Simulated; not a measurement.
## Electronic structure of AlCuAs (slab) in real space

Input

```
crystal:
  lattice:
    - [4.0381638224, 0.0, 0.0]
    - [-2.0190819112, 3.4971524548, 0.0]
    - [0.0, 0.0, 17.4586387598]
  atoms:
    - { symbol: Al, position: [0.3333333333, 0.6666666667, 0.2553829552] }
    - { symbol: As, position: [0.6666666667, 0.3333333333, 0.2291129369] }
    - { symbol: Cu, position: [1.0, 1.0, 0.3813950705], spin: 1.0 }
basis:
  ecutwfc: 420
kpoints:
  mp_grid: { grid: [9, 9, 1] }
hamiltonian:
  xc: pbe
  pseudopotentials: { kind: paw, paw: { folder: soft_1 } }
  dispersion: d3bj
scf:
  occupations: { method: gaussian, width: 0.05 }
output:
  forces: true
  eigenvalues: true
  populations: true
  write_density: true
  write_potential: true
  elf: true
  volumetric_format: npy
magnetization:
  spin_polarized: true
efield:
  axis: 3
  dipole_correction: true
  ramp_width: 0.04
```

Run with:

```sh
dft run input.yaml --threads 1 --pin off --max-ram 3072MiB --backend cpu --events-out ev --progress --plain --runs-dir out
```

A point of a scan over the structure, not its minimum; not relaxed (largest force 0.8 eV/Å); PAW files of the earlier set (soft_1); spin-polarised.

Theory: DFT PBE+D3(BJ), scalar-relativistic, plane waves, PAW.

Core electrons are frozen (PAW), and the valence fields are smoothed inside the atomic spheres.

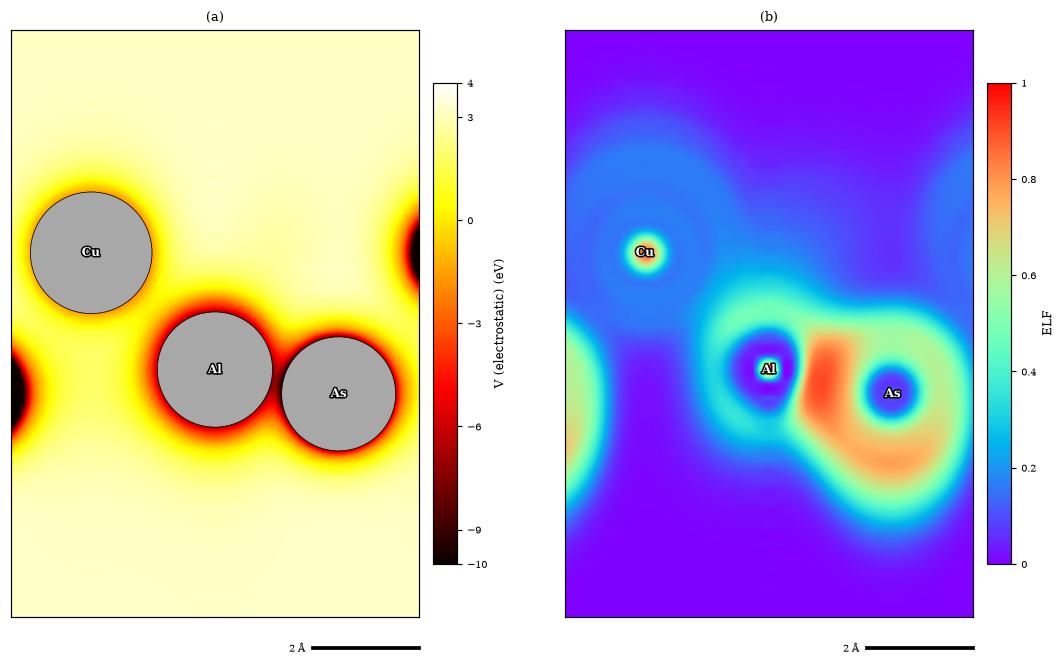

Figure 1. (a) electrostatic potential energy of an electron; (b) ELF on the (110) plane of the calculation cell, a cut from vacuum to vacuum. Grey discs cover the atomic cores in the potential map.

### Describe what can be read from this map.

- The plane passes through Al, As and Cu nuclei.
- Al–As (2.38 Å): the ELF peaks at about 0.90 between the atoms.
- The features right at Cu lie inside the PAW spheres, where the map follows smoothed inner orbitals and isn't to be read closely.
- Outside the cores the potential energy rises away from the atoms and is highest in the vacuum; its zero is arbitrary.

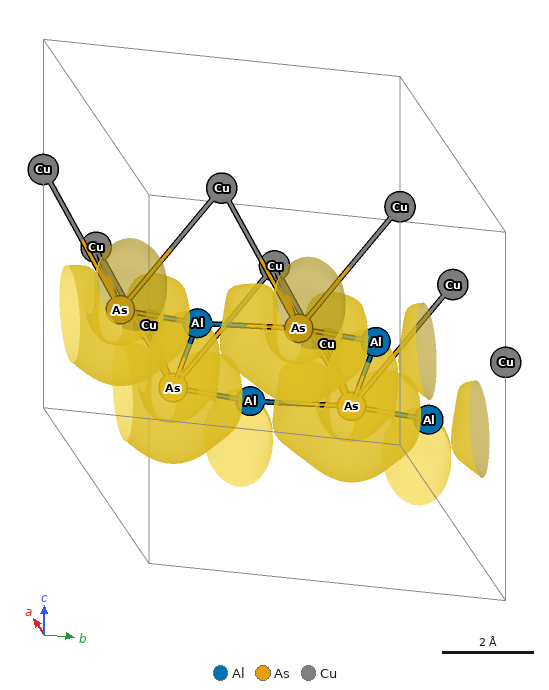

Figure 2. Isosurface of the ELF at 0.65 (yellow), seen at an oblique angle. Only the valence region is drawn (cores and ρ < 0.01 e/Å³ removed). Sticks mark near contacts.

### Identify the bonds, lone pairs and shells in this picture.

At this value the surface marks out one region on As in which the atom's valence shell and bonds are merged, counted in one cell of 3 atoms. Counts are for one cell; the picture repeats the cell along the surface.


 Cu–As (3.54 Å): the ELF is about 0.20 at the midpoint (no localised pair shows between them).

### Does the calculation make it a metal, or give it a gap?

It is gapless in this calculation (a metal or semimetal).

Time and hardware: the PBE+D3(BJ) single point behind this (3 atoms in its input) took 66 s of wall time on one thread of Arm Neoverse N1, with a peak memory of 0.45 GiB. The host was shared, so the time is rough. The program was a development build.
